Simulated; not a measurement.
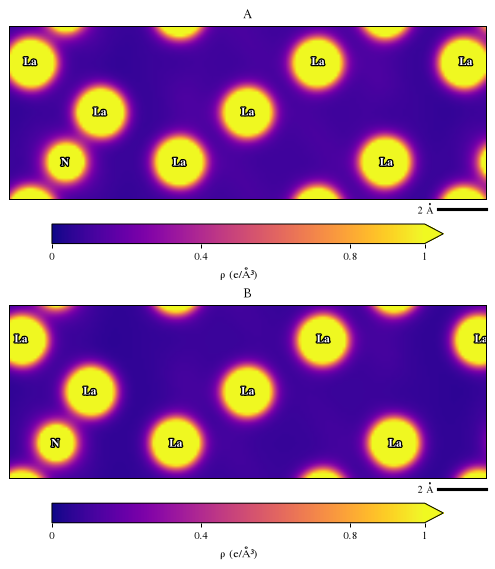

La6N. The valence charge density (pseudo) of two cells that differ in size and shape, on the (110) plane of each (indices in the axes of the calculation cell), at one length scale and on one colour scale; one has 28.4 and the other 32.3 Å³ an atom.

Space group P-3m1; a generated structure, not necessarily the stable one; computed without spin polarisation.

Level of theory: DFT PBE, scalar-relativistic, plane waves, PAW.

Core electrons are frozen (PAW), and the valence fields are smoothed inside the atomic spheres.

Question: Which is the denser cell? Describe the effect of the change.

Answer: Panel A is the smaller cell, by 12 % in volume. From the larger cell to the smaller, the shortest La–N contact goes from 2.57 to 2.51 Å, and the density at its midpoint from 0.36 to 0.4 e/Å³; the pressure goes from 0.0 to 4.8 GPa.

Wall times with 7 atoms in the input: PBE cell relaxation, 57 s on 3 threads; PBE fixed-volume relaxation, 3.9 min on one thread. They ran on Intel Xeon at 2.5 GHz (Skylake/Cascade Lake). This isn't a like-for-like benchmark. The hosts were shared, and the program was a development build.
